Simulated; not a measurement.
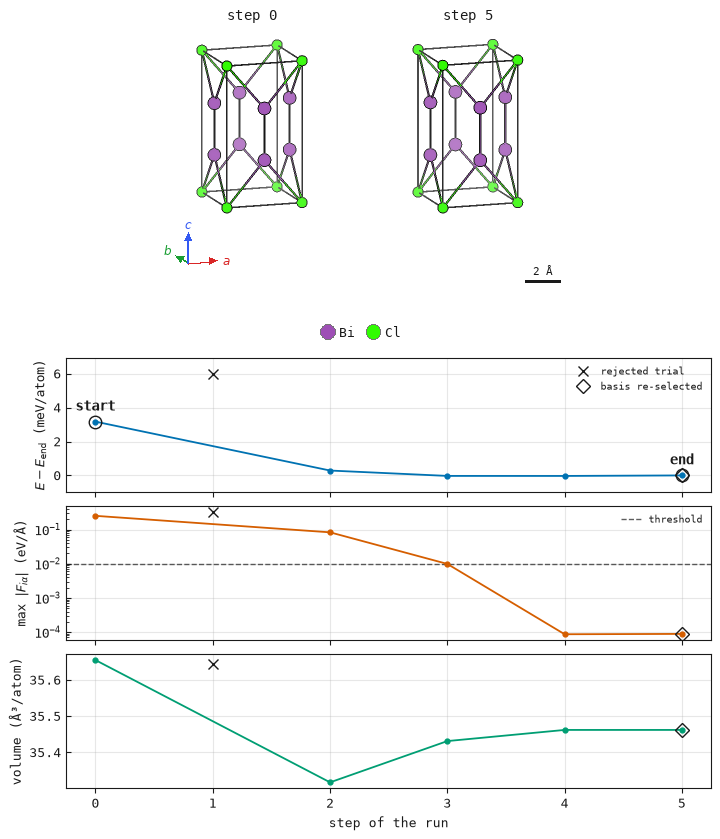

First and last geometry of a relaxation of a crystal of Bi$_{4}$Cl (a generated structure, set up in P4/mmm), with the history of the run. Style: ball-and-stick. Shown: the cell of the calculation, slightly off an axis.

Theory: DFT PBE, scalar-relativistic, plane waves, PAW. Settings: plane-wave cutoff 420 eV; k-point mesh 8 × 8 × 6; occupations gaussian; smearing width 0.1 eV; no spin polarisation; cell and atoms relaxed; force threshold 0.01 eV/Å; at most 80 steps.

Q: Did the run converge, and what did it change?

A: It converged. Over 3 accepted moves (5 points after the start) the energy falls by 3.2 meV per atom. The largest force component goes from 0.25 to under 0.0001 eV/Å. The pressure goes from 0.04 to 0.00 GPa. The line search rejected the trial step at point 1 of the run, counted from 0. The SCF was repeated once at an unchanged geometry on a basis and grid sized afresh for the cell, which shifted the energy by less than 0.05 meV per atom at most. The largest moves relative to the cell, 0.018 Å, are those of Bi atoms. Cl stays in place. The volume changes by −0.5 %, with a = b 4.601 → 4.577 Å (−0.5 %), c 8.421 → 8.464 Å (+0.5 %). Among the contacts that change: Bi–Bi 3.068 → 3.120 Å, Bi–Cl 3.529 → 3.518 Å. The space group stays P4/mmm (No. 123). The run took 3.2 min on 1 thread of Intel(R) Xeon(R) Processor @ 2.70GHz, with other jobs on the host, peak memory 0.64 GiB.
